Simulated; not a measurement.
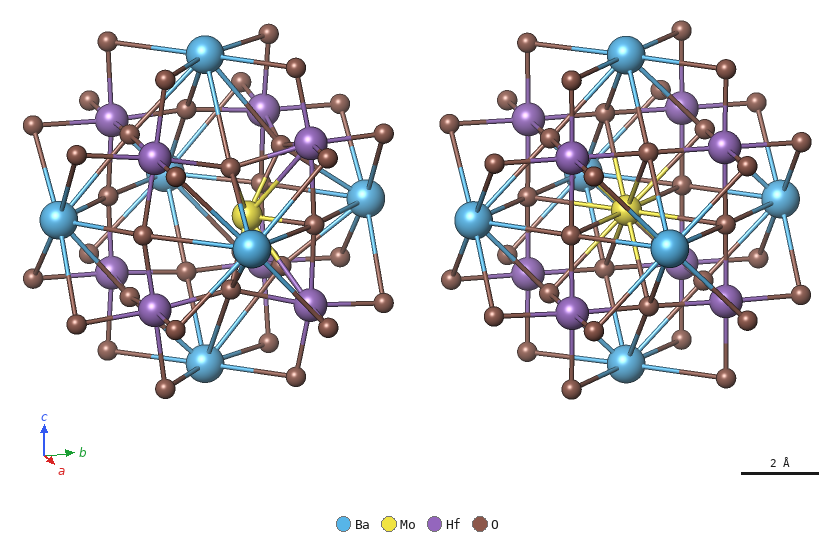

Two geometries of a defect cell of composition Ba7MoHf8O24 (cell charge +1), drawn at one scale. One is the start of a relaxation, the other its converged end. The picture is a ball-and-stick view of the atoms within 5.8 Å of the atom that moves most (axes of the cell of the calculation (origin shifted)), seen slightly off an axis.

Computed with an electronic-structure code, DFT, PBEsol, PAW, plane waves. Settings: plane-wave cutoff 420 eV; k-point mesh 1 × 1 × 1; mesh shifted by (0.25, 0.25, 0.25); collinear spin; atoms relaxed in a fixed cell; force threshold 0.03 eV/Å; at most 80 steps.

**Which geometry has the lower energy?**

The left one is the relaxed one. The largest move is that of the Mo atom, 1.12 Å along [1 1 0]. Largest moves by element: Mo 1.12 Å, O 0.48 Å, Ba 0.14 Å, Hf 0.14 Å. The lattice vectors keep their values. Among the contacts that change: Mo–O 2.946 → 4.158 Å, Mo–O 2.962 → 1.996 Å, Mo–O 2.941 → 3.772 Å, Mo–O 2.967 → 3.777 Å. Among the angles between lasting bonds that change: O–Hf–O 90.5° → 75.3°, O–Hf–O 90.7° → 77.1°, O–Hf–O 179.1° → 166.4°. Over 15 geometry steps the energy falls by 4.613 eV per cell of the calculation. Largest force component: 1.1 eV/Å at the start, 0.012 eV/Å at the end. Cost: 23 s on 1 × NVIDIA GB200 with 8 threads of Arm Neoverse-V2, peak memory 2.2 GiB.

Limits of the set-up: the periodic images lie only 8.3 Å apart, so the values are limited by the cell's size; the cell is charged, on a uniform background, and energies carry no finite-size correction.
